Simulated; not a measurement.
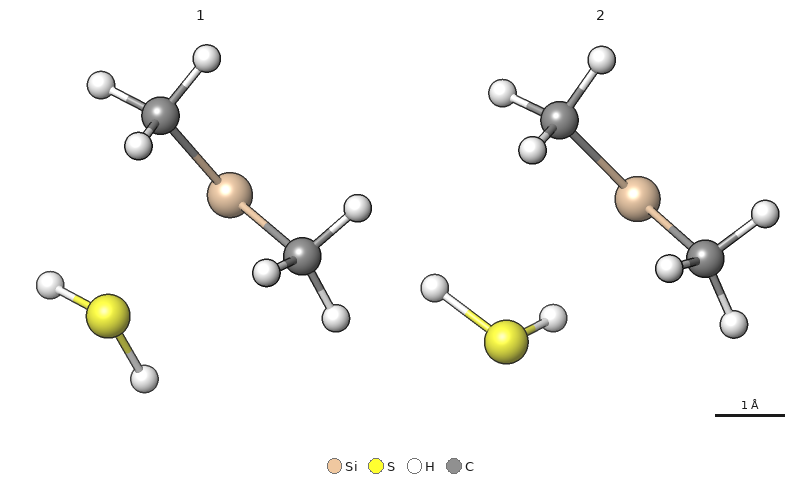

Two geometries of C$_{2}$H$_{8}$SSi (started from a transition state, displaced along its imaginary mode), drawn at one scale. One is the start of a relaxation, the other its converged end. Style: ball-and-stick. Shown at a tilt.

Method: RKS PBE0-D4/def2-TZVP. (force threshold 0.005 eV/Å; at most 200 steps)

Q: Which geometry has the lower energy?

A: Structure 1 is the relaxed one. Over 23 accepted moves (25 points after the start) the energy falls by 0.799 eV. Largest force component: 5.8 eV/Å at the start, 0.0025 eV/Å at the end. The line search rejected the trial steps at points 9, 12 of the run, counted from 0. The forces were under the threshold at step 22 (counted from 0), but the run went on from there. An H atom moves most after the best rigid fit: 0.91 Å. By element the largest moves are H 0.91 Å, S 0.39 Å, Si 0.13 Å, C 0.12 Å. Near-neighbour distances that change, for instance: S–Si 2.829 → 2.510 Å, H–S 1.183 → 1.344 Å, C–Si 1.931 → 1.923 Å, C–H 1.106 → 1.098 Å. Among the angles between lasting bonds that change: H–S–H 95.5° → 92.3°. Cost: 30 s on 4 threads of AMD EPYC 9R45 96-Core, on a shared host.

Limits of the set-up: the start holds two separate molecules, 2.3 Å apart at their closest, whose relative position is a soft coordinate.
